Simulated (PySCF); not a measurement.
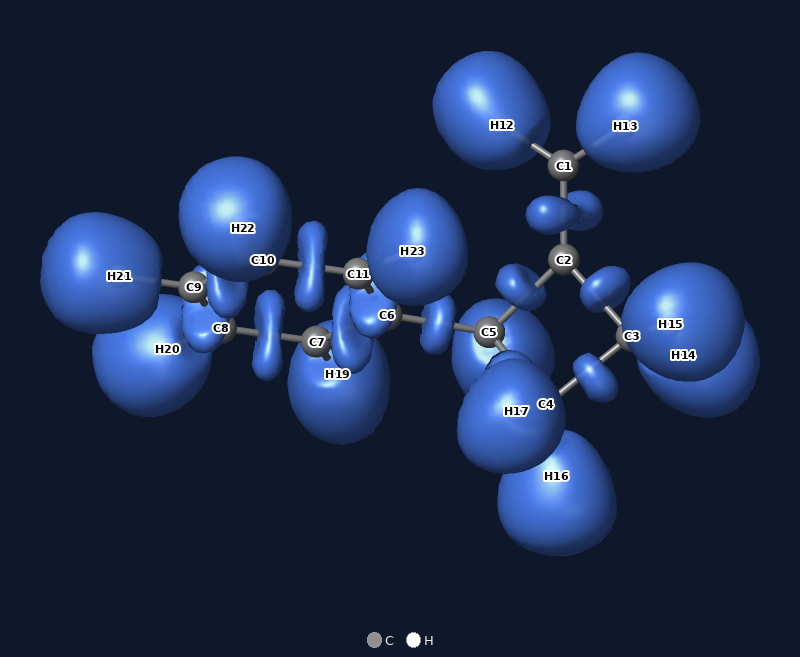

Figure. C11H12. Isosurface of the ELF at 0.85 (blue), seen at a tilt. Only the valence region is drawn (cores and ρ < 0.01 e/Å³ removed).

Geometry: PBE0-D3(BJ)/def2-SVP.

Method: PySCF, PBE0/def2-SVPD, SCF density, gas phase.

```xyz
23

C    -2.0943   -0.8210    1.2438
C    -1.8554   -0.2223    0.0811
C    -2.5598    0.8427   -0.7266
C    -1.1950    1.1596   -1.3795
C    -0.6525   -0.1998   -0.8478
C     0.7413   -0.2860   -0.3004
C     1.7247   -1.0287   -0.9622
C     3.0311   -1.0820   -0.4785
C     3.3748   -0.3908    0.6813
C     2.4027    0.3510    1.3530
C     1.0992    0.4015    0.8670
H    -1.3641   -1.5068    1.6829
H    -3.0194   -0.6380    1.7976
H    -3.2762    0.4111   -1.4457
H    -3.0678    1.6464   -0.1723
H    -1.1651    1.3173   -2.4671
H    -0.6906    2.0013   -0.8825
H    -0.7839   -0.9707   -1.6274
H     1.4595   -1.5749   -1.8720
H     3.7838   -1.6695   -1.0102
H     4.3972   -0.4326    1.0644
H     2.6624    0.8923    2.2663
H     0.3389    0.9733    1.4052
```

What do the ELF domains correspond to?

At this value the surface marks out twelve regions between bonded C–C atoms (shared pairs) and twelve regions around hydrogen nuclei.

Values along some short contacts:
C–C (1.33 Å): the ELF peaks at about 0.95 between the atoms; a short, multiple covalent bond. C–H (1.09 Å): the ELF climbs to about 1 towards the hydrogen, as it does in any bond to H (a covalent bond by its length).

Time and hardware: the TDDFT PBE0/def2-SVPD run behind this (23 atoms in its input) took 96 s on 2 threads of Intel Xeon Platinum 8259CL, with a peak memory of 1.8 GiB. The host was shared, so the time is rough.
